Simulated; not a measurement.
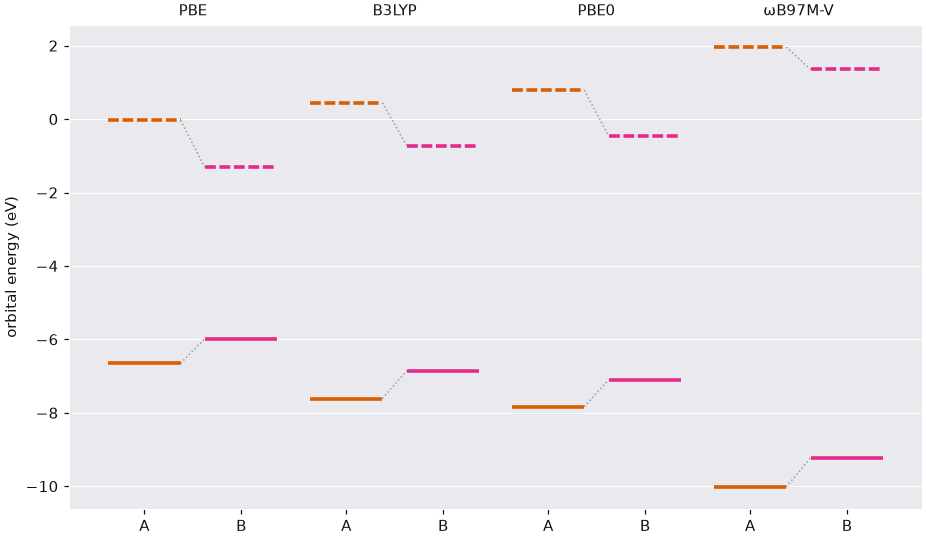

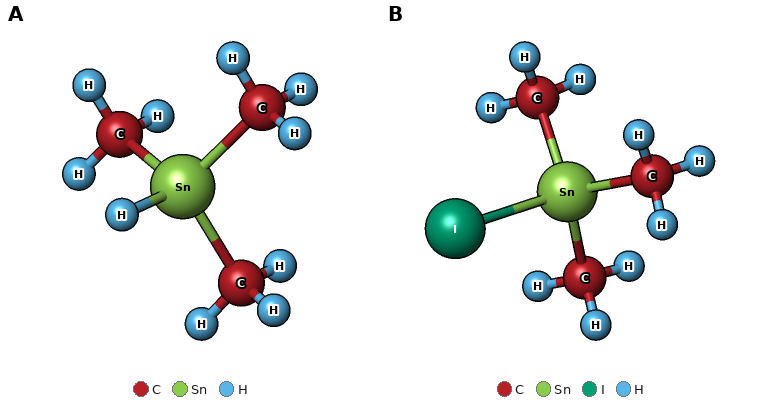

One change: A, C₃H₁₀Sn (SMILES [CH3][SnH]([CH3])[CH3]), becomes B, C₃H₉ISn (SMILES [CH3][Sn]([CH3])([CH3])[I]). H on Sn is replaced by I. HOMO (solid) and LUMO (dashed) computed in def2-TZVPP at PBE0-D4/def2-TZVP geometries, both minima by their frequencies, gas phase. Empty levels above zero depend strongly on the basis.

Q: What does the change do to HOMO and LUMO?

A: PBE: the HOMO rises by 0.67 eV, the LUMO falls by 1.28 eV, and the separation goes from 6.62 to 4.67 eV. B3LYP: the HOMO rises by 0.76 eV, the LUMO falls by 1.17 eV, and the separation goes from 8.06 to 6.13 eV. PBE0: the HOMO rises by 0.73 eV, the LUMO falls by 1.24 eV, and the separation goes from 8.62 to 6.65 eV. ωB97M-V: the HOMO rises by 0.79 eV, the LUMO falls by 0.61 eV, and the separation goes from 11.98 to 10.58 eV.

Q: Do the functionals agree on the effect?

A: They agree on the direction for both levels; the HOMO shift lies between 0.67 and 0.79 eV and the LUMO shift between −1.28 and −0.61 eV, while the separations themselves differ by up to 5.9 eV between functionals.

Note: core potentials past krypton; spin-orbit coupling is left out, and with Sn and I it can shift these values.
